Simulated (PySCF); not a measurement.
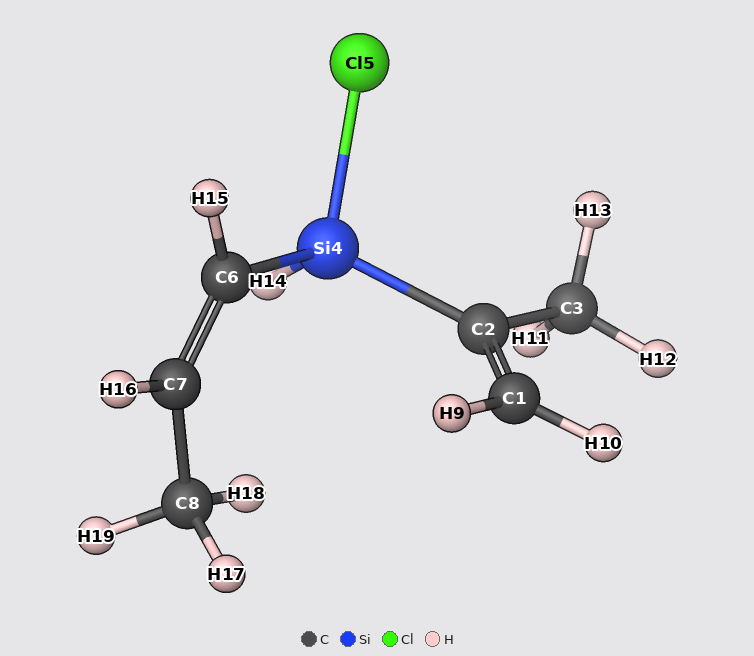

The computed structure is the end point of a GFN2-xTB optimisation. No frequency run is at hand to confirm it as a minimum. Electric field gradients from the ground-state density, PBE0/pcSseg-1 (PySCF 2.14.0), non-relativistic apart from any core potentials.

Give the largest field-gradient component, the quadrupole coupling constant and the asymmetry for 35Cl at Cl5 (Q = −81.7 mb), 2H at H9 (Q = 2.86 mb), 2H at H10 (Q = 2.86 mb), 2H at H11 (Q = 2.86 mb), 2H at H12 (Q = 2.86 mb).

| atom | V_zz (a.u.) | e²qQ/h (MHz) | η |
| --- | --- | --- | --- |
| Cl5 | 2.076 | −39.8 | 0.04 |
| H9 | 0.334 | 0.224 | 0.05 |
| H10 | 0.331 | 0.222 | 0.05 |
| H11 | 0.311 | 0.209 | 0.03 |
| H12 | 0.314 | 0.211 | 0.03 |

The geometry is semi-empirical. Around Si such bond lengths and angles can be off by a tenth of an ångström or more and by several degrees, and values that hang on the shape move with them.

The PBE0/pcSseg-1 NMR shielding run behind this (19 atoms in its input) took 61 s (wall time) on one thread of Arm Neoverse N1, with a peak memory of 0.93 GiB. The host was shared, so the time is rough.
